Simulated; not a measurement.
# Run report: C3H8Ge, single-point calculation

C3H8Ge, multiplicity 2, SMILES C=[C](C)[GeH3], set up with UKS CAM-B3LYP/aug-cc-pVTZ.

The geometry comes from this level: PBE0-D4/def2-TZVP.

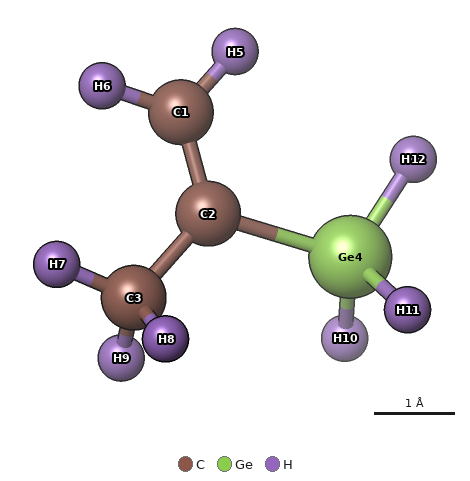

**Figure 1.** The structure as given in the input (ball-and-stick view, seen at a tilt; atoms are numbered from 1 in the order of the input). Sticks mark near contacts. Bond lengths as drawn: C–C 1.33 to 1.50 Å, C–Ge 1.95 Å, C–H 1.08 to 1.09 Å and Ge–H 1.54 Å.

Input file
```yaml
crystal:
  periodic: [false, false, false]
  atoms:
    - {symbol: C, position_ang: [-0.931697, 1.232911, -0.466811]}
    - {symbol: C, position_ang: [-0.227848, 0.227949, 0.044971]}
    - {symbol: C, position_ang: [-0.410170, -0.247981, 1.451701]}
    - {symbol: Ge, position_ang: [1.099426, -0.677489, -1.057541]}
    - {symbol: H, position_ang: [-0.796993, 1.575449, -1.487437]}
    - {symbol: H, position_ang: [-1.679463, 1.757585, 0.125306]}
    - {symbol: H, position_ang: [-1.175562, 0.331924, 1.974021]}
    - {symbol: H, position_ang: [0.523209, -0.171266, 2.018726]}
    - {symbol: H, position_ang: [-0.703436, -1.302492, 1.476876]}
    - {symbol: H, position_ang: [0.762866, -2.176540, -1.172281]}
    - {symbol: H, position_ang: [2.494934, -0.559792, -0.415393]}
    - {symbol: H, position_ang: [1.121735, -0.045359, -2.458138]}
basis:
  gaussian: {orbitals: aug-cc-pVTZ, point_charges: [{charge: 1.00, position_ang: [7.322, 0.197, -0.627]}]}
magnetization: {spin_polarized: true, initial_magnetization: 1}
hamiltonian: {xc: {name: CAM-B3LYP}}
```

Launched with:
```bash
dft run in.yaml --threads 4 --pin off --events-out ev --progress --plain --max-ram 10444MiB
```

The program's output
```
Error: a molecule whose nuclei and cores have a total charge of 58 cannot have a net charge of 0 together with 1 unpaired electrons
```

Outcome

```json
{"quantity": "outcome", "value": "refused by the program"}
{"quantity": "hardware", "value": "4 threads of AMD EPYC, 23 GiB of memory available, shared host"}
```

Diagnosis

This input holds a deliberate fault: the charge and multiplicity don't fit the number of electrons. The program refused the input: “a molecule whose nuclei and cores have a total charge of 58 cannot have a net charge of 0 together with 1 unpaired electrons”

Timing: the run behind this (12 atoms in its input) lasted 0.05 s of wall time on 4 threads of AMD EPYC 7B13. The machine was shared, so the time is rough. The program was a development build.
